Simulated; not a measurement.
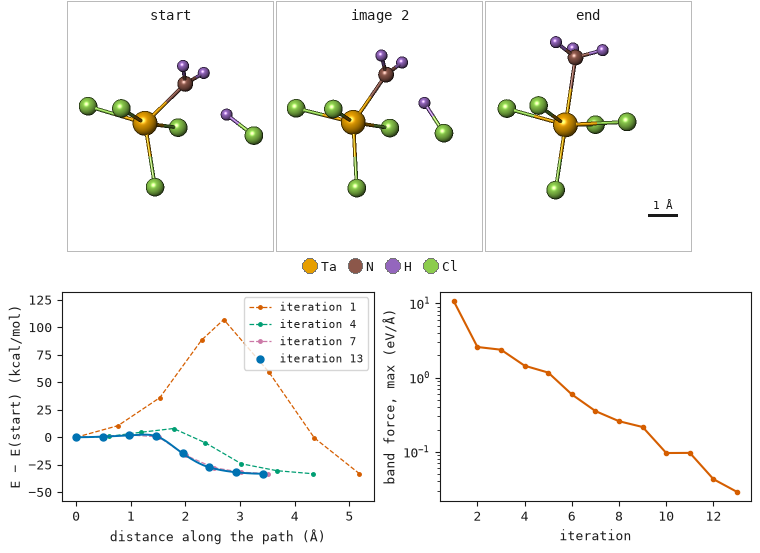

NEB run on TaNH$_{3}$Cl$_{5}$. Images are numbered from 0 (start) to 7 (end). The plot follows the band through its iterations. Style: ball-and-stick. Shown at a tilt.

All numbers below come from RKS PBE/def2-SVP. Run with 6 movable images; no climbing image; force threshold 0.03 eV/Å; iteration limit 60; starting path through a guess of the saddle point.

Judge this run.

Answer. The run is converged, with reservations. The band converged in 13 iterations. The largest component of the band force went from 11 to 0.029 eV/Å. No image climbed, so unless symmetry puts the highest image on the saddle point, the true maximum along this path can be higher. The first iteration put the highest image at 107.1 kcal/mol. Forward barrier 1.6 kcal/mol, backward barrier 34.8 kcal/mol, with image 2 at the top; the reaction energy is −33.2 kcal/mol.

Cost: 3.2 min on 4 threads of Arm Neoverse V2, with other jobs on the host, peak memory 0.26 GiB.
